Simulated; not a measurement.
## Geometry relaxation of EuF2 (part 1 of 3)

- system: EuF2 (P1, 24 atoms in the cell)
- method: DFT PBEsol+U, scalar-relativistic, plane waves, PAW, Ueff = 6 eV on Eu f, spin-polarised

The structure was built on a prototype by a generator; it need not be a known phase. It belongs to a series of runs on one base structure; here: the perfect supercell shaken and relaxed. Figures and captions count atoms from 1; the log counts them from 0 in places.

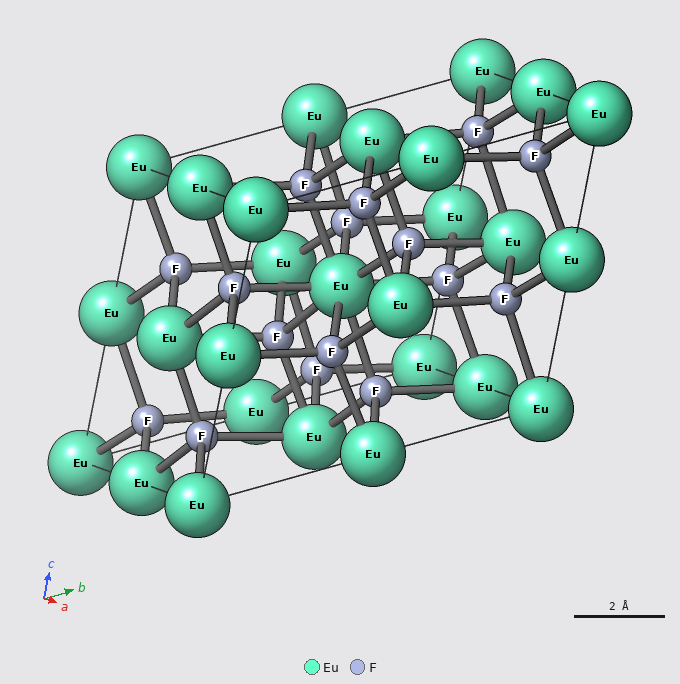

Figure 1. The input geometry (ball-and-stick view of the cell of the calculation, set on other vectors, seen slightly off an axis). An atom can appear more than once, as a periodic image.

**Results in brief**

```json
{"quantity": "outcome", "value": "converged"}
{"quantity": "space group (tolerance 0.01 Å)", "value": "P1 (1) → Fm-3m (225)"}
{"quantity": "electrons treated", "value": "248"}
{"quantity": "free energy", "value": "−82167.2318 eV"}
{"quantity": "Fermi energy", "value": "10.107 eV"}
{"quantity": "gap on the k-point mesh", "value": "2.30 eV"}
{"quantity": "net moment of the cell", "value": "56.00 μB"}
{"quantity": "integrated absolute moment", "value": "56.53 μB"}
{"quantity": "final volume", "value": "389.48 Å³"}
{"quantity": "largest force (length of the vector) at the end", "value": "0.013 eV/Å"}
{"quantity": "final cell", "value": "a = 8.197 Å, b = 8.197 Å, c = 8.197 Å, α = 60.00°, β = 60.00°, γ = 60.00°"}
{"quantity": "hardware", "value": "8 threads of AMD EPYC (Zen 3), 32 GiB of memory available, shared host"}
{"quantity": "wall time", "value": "1.8 min (CPU time 13 min)"}
{"quantity": "peak memory", "value": "3 GiB"}
```

The electronic state found may not be the lowest one. DFT+U on an f shell has many self-consistent states, and spin–orbit coupling is left out here.

**The input**
```yaml
crystal:
  lattice:
    - [5.7963071059, 0.0, -5.7963071059]
    - [0.0, 5.7963071059, -5.7963071059]
    - [5.7963071059, 5.7963071059, 0.0]
  atoms:
    - { symbol: Eu, position: [0.5044496359, -0.0042708548, -0.0075539573], spin: 7.44 }
    - { symbol: Eu, position: [0.500072331, -0.0119438619, 0.5096057324], spin: 7.44 }
    - { symbol: Eu, position: [0.5089167558, 0.4945252808, 0.002250323], spin: 7.44 }
    - { symbol: Eu, position: [0.4991678733, 0.4958638351, 0.5035174152], spin: 7.44 }
    - { symbol: Eu, position: [0.9940735137, 0.0001415162, -0.0014759583], spin: 7.44 }
    - { symbol: Eu, position: [1.000646409, 0.0061744867, 0.4890218288], spin: 7.44 }
    - { symbol: Eu, position: [1.001674625, 0.4923363703, -0.0009283473], spin: 7.44 }
    - { symbol: Eu, position: [1.000034319, 0.4956593184, 0.5016114893], spin: 7.44 }
    - { symbol: F, position: [0.3661778724, 0.3817826657, 0.3782596557] }
    - { symbol: F, position: [0.3719420998, 0.3736818639, 0.869329273] }
    - { symbol: F, position: [0.3774453039, 0.8813872038, 0.3545713429] }
    - { symbol: F, position: [0.3764610181, 0.8747466273, 0.8768471042] }
    - { symbol: F, position: [0.8710141548, 0.3676789427, 0.3848708507] }
    - { symbol: F, position: [0.8758494493, 0.3846859075, 0.8732106176] }
    - { symbol: F, position: [0.8721546124, 0.8722297979, 0.3904927839] }
    - { symbol: F, position: [0.8739576906, 0.8666145348, 0.8860569612] }
    - { symbol: F, position: [0.113559358, 0.1241426603, 0.1374896243] }
    - { symbol: F, position: [0.1225616787, 0.118298128, 0.630471656] }
    - { symbol: F, position: [0.124547214, 0.6193331204, 0.1168095799] }
    - { symbol: F, position: [0.1246219726, 0.6193581684, 0.6351478248] }
    - { symbol: F, position: [0.6229896948, 0.1358369831, 0.1245308273] }
    - { symbol: F, position: [0.6292670651, 0.1131770326, 0.623734984] }
    - { symbol: F, position: [0.6214856628, 0.6268746368, 0.124914592] }
    - { symbol: F, position: [0.6218528027, 0.6221859376, 0.6264703588] }
basis:
  ecutwfc: 420
  xc_grid: 2
kpoints:
  mp_grid: { grid: [2, 2, 2], shift: [0.0, 0.0, 0.0] }
hamiltonian:
  xc: pbesol
  hubbard: { sites: [{ species: Eu, l: f, u_eff: 6.0 }] }
scf:
  occupations: { method: gaussian, width: 0.02 }
  lower_state_search: "off"
output:
  forces: true
  stress: false
  eigenvalues: true
  populations: true
magnetization:
  spin_polarized: true
relax:
  adjacent_minimum: "off"
  f_tol: 0.03
  max_steps: 25
```

Run as:
```bash
dft run input.yaml --threads 8 --pin off --max-ram 14336MiB --backend cpu --events-out ev --progress --plain --runs-dir out
```

**Log**
```
Eu: projections on atomic orbitals take those of the free atom [Kr 4d10] 4f7 5s2 5p6 5d0 6s2, of charge +0.00 (hamiltonian.pseudopotentials.projection_atoms); the dataset's partial waves leave at most 1.0e-3 of an orbital's norm unspanned inside its sphere
F: projections on atomic orbitals take those of the free atom [He] 2s2 2p5, of charge +0.00 (hamiltonian.pseudopotentials.projection_atoms); the dataset's partial waves leave at most 1.6e-8 of an orbital's norm unspanned inside its sphere
Engine: dft, x86_64-unknown-linux-gnu
Pseudopotentials: kind: paw
Pseudopotential: Eu, paw, valence charge 17, recommended cutoff 420 eV (normal), Eu.paw
Pseudopotential: F, paw, valence charge 7, recommended cutoff 420 eV (normal), F.paw
Functional definition: PBEsol
  exchange = pbesol_x
  correlation = pbesol_c
Crystal: 24 atoms, lattice volume = 389.479 Å³
Basis set: ecut = 420 eV, 7631 PW (Γ), exchange–correlation on 120×120×120 points (8 copies of the dense FFT grid, shifted against one another)
Bands: 185, of which v1, the nominal top of the filled ones, is band 124 counted from 1 (123 counted from 0)
Symmetry: 1 space group operations
Space group: P1 (ITA 1), of the structure as read, at distance tolerance 7.3e-5 Å
Magnetic group: BNS 1.1 (UNI 1), of the structure as read, at distance tolerance 7.3e-5 Å
k-points: 8
Non-local potential: Eu, projectors of the file, l = 0: 3, l = 1: 2, l = 2: 2, l = 3: 3
Non-local potential: F, projectors of the file, l = 0: 2, l = 1: 2, l = 2: 1
PAW form: soft (Blöchl's): semilocal exchange-correlation on the pseudo side does not see the compensation charge
PAW frozen core: Eu, regenerated for the run's functional, and the local potential with it (the file was generated under x = pbe(κ = 0.804, μ = 0.2195149727645171), c = pbe(β = 0.06672455060314922))
PAW frozen core: F, regenerated for the run's functional, and the local potential with it (the file was generated under x = pbe(κ = 0.804, μ = 0.2195149727645171), c = pbe(β = 0.06672455060314922))
PAW one-centre angular grid: Eu, 590 points (default); XC on 64 Gauss nodes
PAW one-centre angular grid: F, 110 points (default); XC on 64 Gauss nodes
Initial density: superposition of atomic densities (chi_scale 0.1, normalization cell)
Starting moments: Σ|m| = 59.52 μB on 8 of 24 sites
Initial wavefunctions: pseudopotential atomic-orbital guess
Functional: x = pbesol(κ = 0.804, μ = 0.12345679012345678), c = pbesol(β = 0.046)
SCF iter   1: F=—  HF=-82158.977303 eV  |F-HF|=—  |Δ(HF+E_count)|=         —  Δρ=2.89e-1 (↑2.89e-1 ↓2.16e-1)  dr2=4.33e1  dr2_m=2.22e2  M=56.000 μB ∫|m|=57.558 μB  β_m=1.00  ethr=3.10e-3  ⟨swp⟩=5.9  Hψ=10695  notcnv=0  defer=80
preconditioner: auto → Resta (q_TF=auto, 2.531 Å⁻¹)  ε∞=4.1  [insulator: Δε(μ)=4.501 eV  Ē_g=16.349 eV  σ=0.020 eV  W_gap=1.00  n_scr=112 (ndim 8)  ℏωp=28.7 eV  f_vac=0.000  D(μ)=0.00/eV (n_scr^D=0)  ε∞_Penn≈4.1]
spin=Collinear: Resta preconditioning applied to the charge; magnetization (m = ρ↑ − ρ↓) channel mixes plain (no charge-response kernel on spin).
SCF iter   2: F=—  HF=-82106.120298 eV  |F-HF|=—  |Δ(HF+E_count)|=    5.29e1  Δρ=5.76e-2 (↑5.76e-2 ↓2.51e-2)  dr2=1.16e1  dr2_m=4.56e0  M=56.000 μB ∫|m|=56.825 μB  β_m=1.00  ethr=3.10e-3  ⟨swp⟩=3.6  Hψ=7427  notcnv=0  defer=430
SCF iter   3: F=—  HF=-82123.165098 eV  |F-HF|=—  |Δ(HF+E_count)|=    1.70e1  Δρ=1.54e-2 (↑1.54e-2 ↓1.22e-2)  dr2=2.17e0  dr2_m=8.29e-2  M=56.000 μB ∫|m|=56.643 μB  β_m=1.00  ethr=3.10e-3  ⟨swp⟩=6.9  Hψ=8173  notcnv=0  defer=443
SCF iter   4: F=—  HF=-82142.942044 eV  |F-HF|=—  |Δ(HF+E_count)|=    1.98e1  Δρ=7.13e-3 (↑7.13e-3 ↓3.44e-3)  dr2=1.61e-1  dr2_m=6.08e-2  M=56.000 μB ∫|m|=56.617 μB  β_m=0.30  ethr=8.74e-4  ⟨swp⟩=5.7  Hψ=6951  notcnv=0  defer=441
SCF iter   5: F=—  HF=-82156.555939 eV  |F-HF|=—  |Δ(HF+E_count)|=    1.36e1  Δρ=5.29e-3 (↑5.09e-3 ↓5.29e-3)  dr2=6.72e-2  dr2_m=7.30e-2  M=56.000 μB ∫|m|=56.585 μB  β_m=0.30  ethr=6.48e-5  ⟨swp⟩=4.8  Hψ=6211  notcnv=0  defer=451
Mixer restart at iter 5: flushing history
spin-set hold released at iteration 5 (site moments contracting): the magnetisation degrees of freedom join the quasi-Newton model from the next iteration; the mixer history was flushed
SCF iter   6: F=—  HF=-82161.799565 eV  |F-HF|=—  |Δ(HF+E_count)|=    5.24e0  Δρ=5.34e-3 (↑4.66e-3 ↓5.34e-3)  dr2=4.57e-2  dr2_m=7.69e-2  M=56.000 μB ∫|m|=56.562 μB  β_m=0.63  ethr=2.71e-5  ⟨swp⟩=5.5  Hψ=6574  notcnv=0  defer=447
SCF iter   7: F=—  HF=-82166.905243 eV  |F-HF|=—  |Δ(HF+E_count)|=    5.11e0  Δρ=3.03e-3 (↑3.03e-3 ↓1.46e-3)  dr2=1.24e-2  dr2_m=1.69e-2  M=56.000 μB ∫|m|=56.521 μB  β_m=0.78  ethr=1.84e-5  ⟨swp⟩=6.4  Hψ=8970  notcnv=0  defer=456
SCF iter   8: F=—  HF=-82166.923939 eV  |F-HF|=—  |Δ(HF+E_count)|=   1.87e-2  Δρ=7.12e-4 (↑7.12e-4 ↓6.98e-4)  dr2=6.46e-3  dr2_m=1.47e-4  M=56.000 μB ∫|m|=56.534 μB  β_m=0.69  ethr=4.99e-6  ⟨swp⟩=6.0  Hψ=6336  notcnv=0  defer=440
SCF iter   9: F=—  HF=-82166.923970 eV  |F-HF|=—  |Δ(HF+E_count)|=   3.14e-5  Δρ=3.00e-4 (↑3.00e-4 ↓1.85e-4)  dr2=8.43e-4  dr2_m=1.07e-4  M=56.000 μB ∫|m|=56.530 μB  β_m=0.74  ethr=2.60e-6  ⟨swp⟩=4.4  Hψ=5547  notcnv=0  defer=434
SCF iter  10: F=—  HF=-82166.925771 eV  |F-HF|=—  |Δ(HF+E_count)|=   1.80e-3  Δρ=9.00e-5 (↑9.00e-5 ↓7.88e-5)  dr2=2.23e-4  dr2_m=7.04e-7  M=56.000 μB ∫|m|=56.531 μB  β_m=0.87  ethr=3.40e-7  ⟨swp⟩=3.1  Hψ=4625  notcnv=0  defer=430
SCF iter  11: F=—  HF=-82166.926589 eV  |F-HF|=—  |Δ(HF+E_count)|=   8.18e-4  Δρ=4.87e-5 (↑4.87e-5 ↓4.22e-5)  dr2=2.02e-5  dr2_m=3.72e-7  M=56.000 μB ∫|m|=56.531 μB  β_m=0.71  ethr=9.01e-8  ⟨swp⟩=2.6  Hψ=4923  notcnv=0  defer=426
SCF iter  12: F=-82166.926592 eV  HF=-82166.926592 eV  |F-HF|=5.16e-7  |Δ(HF+E_count)|=   2.60e-6  Δρ=8.88e-6 (↑7.27e-6 ↓8.88e-6)  dr2=3.48e-7  dr2_m=5.58e-8  M=56.000 μB ∫|m|=56.531 μB  ethr=8.13e-9  ⟨swp⟩=14.6  Hψ=16619  notcnv=0
SCF 1 converged in 12 iterations: F = -82166.926592 eV  dr2 = 3.48e-7
  greatest PAW one-centre occupation: 1.000 electrons in one spin orbital (limit 2), on the Eu atom at site 5 (counted from 0), in its partial waves of l = 0
relax step   1: F+E_penalty+E_count = -82166.92659214 eV  Δ(F+E_penalty+E_count) = +0.000e0 eV  max|allowed force component| = 6.919e-1 eV/Å  Δτ_max = 0.0000 Å  (12 SCF iters, dr2 threshold 2.25e-5 eV, accepted)
Initial density: handed on by an earlier stage of this run
Starting moments: Σ|m| = 59.52 μB on 8 of 24 sites; this step starts from the density that it was given
Initial wavefunctions: those handed on with the density
iter 1 solved again at ethr=4.16e-4 eV; its pass at ethr=3.10e-3 eV (dr2=1.03e0 eV) is discarded
SCF iter   1: F=—  HF=-82162.090600 eV  |F-HF|=—  |Δ(HF+E_count)|=         —  Δρ=6.02e-2 (↑6.02e-2 ↓4.52e-2)  dr2=1.03e0  dr2_m=9.82e0  M=56.000 μB ∫|m|=56.520 μB  β_m=0.30  ethr=4.16e-4  ⟨swp⟩=1.5  Hψ=12211  notcnv=0  defer=423
preconditioner: auto → Resta (q_TF=auto, 2.531 Å⁻¹)  ε∞=4.0  [insulator: Δε(μ)=2.201 eV  Ē_g=16.591 eV  σ=0.020 eV  W_gap=1.00  n_scr=112 (ndim 8)  ℏωp=28.7 eV  f_vac=0.143  D(μ)=0.00/eV (n_scr^D=0)  ε∞_Penn≈4.0]
spin=Collinear: Resta preconditioning applied to the charge; magnetization (m = ρ↑ − ρ↓) channel mixes plain (no charge-response kernel on spin).
SCF iter   2: F=—  HF=-82164.566060 eV  |F-HF|=—  |Δ(HF+E_count)|=    2.48e0  Δρ=4.27e-2 (↑4.27e-2 ↓3.30e-2)  dr2=4.71e-1  dr2_m=5.08e0  M=56.000 μB ∫|m|=56.524 μB  β_m=0.65  ethr=4.14e-4  ⟨swp⟩=3.7  Hψ=6752  notcnv=0  defer=431
SCF iter   3: F=—  HF=-82167.098415 eV  |F-HF|=—  |Δ(HF+E_count)|=    2.53e0  Δρ=1.67e-3 (↑1.66e-3 ↓1.67e-3)  dr2=2.49e-2  dr2_m=4.89e-3  M=56.000 μB ∫|m|=56.523 μB  β_m=0.67  ethr=1.90e-4  ⟨swp⟩=4.4  Hψ=7867  notcnv=0  defer=429
SCF iter   4: F=—  HF=-82167.096231 eV  |F-HF|=—  |Δ(HF+E_count)|=   2.18e-3  Δρ=8.90e-4 (↑8.90e-4 ↓6.22e-4)  dr2=6.46e-3  dr2_m=6.12e-4  M=56.000 μB ∫|m|=56.533 μB  β_m=0.61  ethr=1.01e-5  ⟨swp⟩=5.8  Hψ=7490  notcnv=0  defer=423
SCF iter   5: F=—  HF=-82167.094537 eV  |F-HF|=—  |Δ(HF+E_count)|=   1.69e-3  Δρ=2.59e-4 (↑2.59e-4 ↓2.24e-4)  dr2=1.50e-3  dr2_m=4.40e-5  M=56.000 μB ∫|m|=56.531 μB  β_m=0.80  ethr=2.60e-6  ⟨swp⟩=3.4  Hψ=5439  notcnv=0  defer=423
SCF iter   6: F=—  HF=-82167.094862 eV  |F-HF|=—  |Δ(HF+E_count)|=   3.25e-4  Δρ=8.25e-5 (↑8.25e-5 ↓7.66e-5)  dr2=1.67e-4  dr2_m=3.62e-6  M=56.000 μB ∫|m|=56.531 μB  β_m=0.89  ethr=6.06e-7  ⟨swp⟩=2.6  Hψ=4751  notcnv=0  defer=426
SCF iter   7: F=—  HF=-82167.094950 eV  |F-HF|=—  |Δ(HF+E_count)|=   8.80e-5  Δρ=7.98e-5 (↑7.98e-5 ↓6.77e-5)  dr2=5.20e-5  dr2_m=1.27e-6  M=56.000 μB ∫|m|=56.531 μB  β_m=0.76  ethr=6.72e-8  ⟨swp⟩=2.5  Hψ=4923  notcnv=0  defer=427
SCF iter   8: F=-82167.094954 eV  HF=-82167.094950 eV  |F-HF|=3.84e-6  |Δ(HF+E_count)|=   5.27e-7  Δρ=1.70e-5 (↑1.70e-5 ↓1.21e-5)  dr2=2.87e-6  dr2_m=1.64e-7  M=56.000 μB ∫|m|=56.531 μB  ethr=1.21e-8  ⟨swp⟩=13.3  Hψ=15838  notcnv=0
SCF 2 converged in 8 iterations: F = -82167.094954 eV  dr2 = 2.87e-6
  greatest PAW one-centre occupation: 1.000 electrons in one spin orbital (limit 2), on the Eu atom at site 4 (counted from 0), in its partial waves of l = 0
relax step   2: F+E_penalty+E_count = -82167.09495364 eV  Δ(F+E_penalty+E_count) = -1.684e-1 eV  max|allowed force component| = 4.347e-1 eV/Å  Δτ_max = 0.1944 Å  (8 SCF iters, dr2 threshold 2.99e-5 eV, accepted)
SCF iter   1: F=—  HF=-82165.044625 eV  |F-HF|=—  |Δ(HF+E_count)|=         —  Δρ=4.05e-2 (↑4.05e-2 ↓3.05e-2)  dr2=3.32e-1  dr2_m=4.47e0  M=56.000 μB ∫|m|=56.529 μB  β_m=0.30  ethr=1.06e-3  ⟨swp⟩=5.2  Hψ=8134  notcnv=0  defer=426
preconditioner: auto → Resta (q_TF=auto, 2.531 Å⁻¹)  ε∞=4.0  [insulator: Δε(μ)=2.189 eV  Ē_g=16.587 eV  σ=0.020 eV  W_gap=1.00  n_scr=112 (ndim 8)  ℏωp=28.7 eV  f_vac=0.146  D(μ)=0.00/eV (n_scr^D=0)  ε∞_Penn≈4.0]
spin=Collinear: Resta preconditioning applied to the charge; magnetization (m = ρ↑ − ρ↓) channel mixes plain (no charge-response kernel on spin).
SCF iter   2: F=—  HF=-82166.110823 eV  |F-HF|=—  |Δ(HF+E_count)|=    1.07e0  Δρ=2.87e-2 (↑2.87e-2 ↓2.22e-2)  dr2=1.39e-1  dr2_m=2.31e0  M=56.000 μB ∫|m|=56.528 μB  β_m=0.65  ethr=1.34e-4  ⟨swp⟩=2.4  Hψ=5972  notcnv=0  defer=434
SCF iter   3: F=—  HF=-82167.231426 eV  |F-HF|=—  |Δ(HF+E_count)|=    1.12e0  Δρ=1.09e-3 (↑7.31e-4 ↓1.09e-3)  dr2=5.02e-3  dr2_m=1.98e-3  M=56.000 μB ∫|m|=56.526 μB  β_m=0.71  ethr=5.61e-5  ⟨swp⟩=5.6  Hψ=8707  notcnv=0  defer=433
SCF iter   4: F=—  HF=-82167.232193 eV  |F-HF|=—  |Δ(HF+E_count)|=   7.68e-4  Δρ=5.02e-4 (↑5.02e-4 ↓3.46e-4)  dr2=1.77e-3  dr2_m=1.39e-4  M=56.000 μB ∫|m|=56.530 μB  β_m=0.64  ethr=2.02e-6  ⟨swp⟩=3.4  Hψ=5697  notcnv=0  defer=430
SCF iter   5: F=—  HF=-82167.231718 eV  |F-HF|=—  |Δ(HF+E_count)|=   4.75e-4  Δρ=1.49e-4 (↑1.49e-4 ↓1.14e-4)  dr2=3.44e-4  dr2_m=1.95e-5  M=56.000 μB ∫|m|=56.529 μB  β_m=0.76  ethr=7.12e-7  ⟨swp⟩=2.6  Hψ=5191  notcnv=0  defer=433
SCF iter   6: F=—  HF=-82167.231788 eV  |F-HF|=—  |Δ(HF+E_count)|=   6.95e-5  Δρ=4.17e-5 (↑4.17e-5 ↓3.83e-5)  dr2=6.02e-5  dr2_m=6.34e-7  M=56.000 μB ∫|m|=56.529 μB  β_m=0.88  ethr=1.39e-7  ⟨swp⟩=2.1  Hψ=4283  notcnv=0  defer=433
SCF iter   7: F=—  HF=-82167.231820 eV  |F-HF|=—  |Δ(HF+E_count)|=   3.21e-5  Δρ=3.58e-5 (↑3.58e-5 ↓3.22e-5)  dr2=1.27e-5  dr2_m=1.68e-7  M=56.000 μB ∫|m|=56.529 μB  β_m=0.79  ethr=4.76e-9  ⟨swp⟩=12.9  Hψ=15961  notcnv=0
SCF iter   8: F=-82167.231822 eV  HF=-82167.231822 eV  |F-HF|=7.16e-7  |Δ(HF+E_count)|=   2.05e-6  Δρ=1.33e-5 (↑1.33e-5 ↓9.86e-6)  dr2=1.55e-6  dr2_m=5.99e-8  M=56.000 μB ∫|m|=56.529 μB  ethr=4.76e-9  ⟨swp⟩=6.3  Hψ=11333  notcnv=0
SCF 3 converged in 8 iterations: F = -82167.231822 eV  dr2 = 1.55e-6
relax step   3: F+E_penalty+E_count = -82167.23182246 eV  Δ(F+E_penalty+E_count) = -1.369e-1 eV  max|allowed force component| = 1.199e-2 eV/Å  Δτ_max = 0.0721 Å  (8 SCF iters, dr2 threshold 1.18e-5 eV, accepted)
iter 1 solved again at ethr=6.24e-10 eV; its pass at ethr=3.10e-3 eV (dr2=1.55e-6 eV) is discarded
SCF iter   1: F=—  HF=-82167.231822 eV  |F-HF|=—  |Δ(HF+E_count)|=         —  Δρ=1.33e-5 (↑1.33e-5 ↓9.86e-6)  dr2=1.55e-6  dr2_m=5.95e-8  M=56.000 μB ∫|m|=56.529 μB  β_m=0.30  ethr=6.24e-10  ⟨swp⟩=1.0  Hψ=6944  notcnv=0
preconditioner: auto → Resta (q_TF=auto, 2.531 Å⁻¹)  ε∞=4.0  [insulator: Δε(μ)=2.303 eV  Ē_g=16.597 eV  σ=0.020 eV  W_gap=1.00  n_scr=112 (ndim 8)  ℏωp=28.7 eV  f_vac=0.146  D(μ)=0.00/eV (n_scr^D=0)  ε∞_Penn≈4.0]
spin=Collinear: Resta preconditioning applied to the charge; magnetization (m = ρ↑ − ρ↓) channel mixes plain (no charge-response kernel on spin).
SCF iter   2: F=—  HF=-82167.231822 eV  |F-HF|=—  |Δ(HF+E_count)|=   2.99e-7  Δρ=6.35e-6 (↑6.35e-6 ↓4.73e-6)  dr2=5.85e-7  dr2_m=1.85e-8  M=56.000 μB ∫|m|=56.529 μB  β_m=0.43  ethr=6.23e-10  ⟨swp⟩=2.4  Hψ=4028  notcnv=0
SCF iter   3: F=—  HF=-82167.231823 eV  |F-HF|=—  |Δ(HF+E_count)|=   7.25e-7  Δρ=3.03e-6 (↑3.03e-6 ↓2.66e-6)  dr2=2.50e-7  dr2_m=2.99e-9  M=56.000 μB ∫|m|=56.529 μB  β_m=0.71  ethr=2.36e-10  ⟨swp⟩=2.0  Hψ=3213  notcnv=0
SCF iter   4: F=-82167.231823 eV  HF=-82167.231823 eV  |F-HF|=1.02e-8  |Δ(HF+E_count)|=   6.94e-7  Δρ=9.32e-7 (↑9.32e-7 ↓6.69e-7)  dr2=1.11e-8  dr2_m=6.22e-10  M=56.000 μB ∫|m|=56.529 μB  ethr=4.03e-11  ⟨swp⟩=3.9  Hψ=10826  notcnv=0
SCF 4 converged in 4 iterations: F = -82167.231823 eV  dr2 = 1.11e-8
relax step   4: F+E_penalty+E_count = -82167.23182347 eV  Δ(F+E_penalty+E_count) = -1.013e-6 eV  max|allowed force component| = 1.205e-2 eV/Å  Δτ_max = 0.0000 Å  (4 SCF iters, accepted)
```
